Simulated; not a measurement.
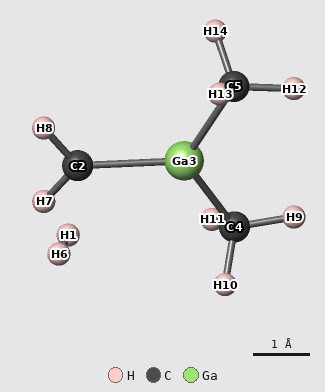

Starting structure of C3H10Ga (multiplicity 2) (started from a transition state, displaced along its imaginary mode). Style: ball-and-stick. Shown from a free direction.

Theory: UKS PBE0-D4/def2-TZVP.

The input:
```yaml
crystal:
  periodic: [false, false, false]
  atoms:
    - {symbol: H, position_ang: [0.260784, -2.487462, -0.336629]}
    - {symbol: C, position_ang: [1.305582, -1.079171, 0.223108]}
    - {symbol: Ga, position_ang: [0.009806, 0.344029, 0.062176]}
    - {symbol: C, position_ang: [-1.079886, 0.769313, 1.639937]}
    - {symbol: C, position_ang: [-0.054627, 1.322727, -1.639702]}
    - {symbol: H, position_ang: [0.059274, -2.961078, -0.487732]}
    - {symbol: H, position_ang: [1.494661, -1.631094, 1.158240]}
    - {symbol: H, position_ang: [2.028380, -1.340073, -0.559400]}
    - {symbol: H, position_ang: [-1.723588, 1.634032, 1.474118]}
    - {symbol: H, position_ang: [-1.708041, -0.083758, 1.910634]}
    - {symbol: H, position_ang: [-0.437103, 0.976698, 2.499896]}
    - {symbol: H, position_ang: [-0.826194, 2.093418, -1.642798]}
    - {symbol: H, position_ang: [-0.238836, 0.639367, -2.472335]}
    - {symbol: H, position_ang: [0.909788, 1.803051, -1.829412]}
basis:
  gaussian: {orbitals: def2-TZVP}
magnetization: {spin_polarized: true, initial_magnetization: 1}
hamiltonian: {xc: pbe0, dispersion: d4}
relax: {f_tol: 0.005, max_steps: 200}
```

Launched with:
```bash
dft run in.yaml --threads 4 --pin off --events-out ev --progress --plain --max-ram 46080MiB --backend cuda --devices 0, --max-vram 37GiB
```

Question: Where does the relaxation end?

Answer: The energy falls by 1.680 eV in 41 accepted moves (47 points after the start). The largest force component goes from 15 to 0.0018 eV/Å. The line search rejected the trial steps at points 11, 16, 23, 38, 45, 46 of the run, counted from 0. The forces were under the threshold at step 28 (counted from 0), but the run went on from there. The atom that moves furthest after the best rigid fit is H6 (1.79 Å). By element the largest moves are H 1.79 Å, C 0.70 Å, Ga 0.29 Å. Among the contacts that change: H1–H6 0.536 → 0.748 Å, C2–Ga3 1.931 → 1.949 Å, C2–H7 1.102 → 1.088 Å, Ga3–C4 1.964 → 1.972 Å. Bond angles that change, for instance: C4–Ga3–C5 124.7° → 122.7°. Among other motions, groups turn about Ga3–C5 by about 25°.

Final geometry:

```xyz
14

H    -0.7653   -2.3073   -0.6186
C     1.8879   -0.7839    0.4678
Ga    0.2810    0.2688    0.1376
C    -0.9681    0.5728    1.6335
C    -0.0058    1.0261   -1.6601
H    -1.3937   -1.9816   -0.8611
H     2.1461   -1.1998    1.4398
H     2.6254   -1.0134   -0.2989
H    -1.6559    1.3969    1.4369
H    -1.5661   -0.3281    1.8025
H    -0.4299    0.7787    2.5617
H    -1.0634    1.2056   -1.8629
H     0.3978    0.3766   -2.4396
H     0.5101    1.9885   -1.7385
```

After the run, drawn alike:

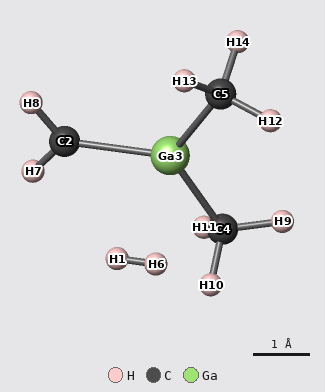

Timing: the PBE0-D4/def2-TZVP run behind this (14 atoms in its input) needed 90 s on one NVIDIA H100 GPU, with 4 threads of AMD EPYC 7R13. The host and GPU were shared, so the time is rough. The program was a development build.
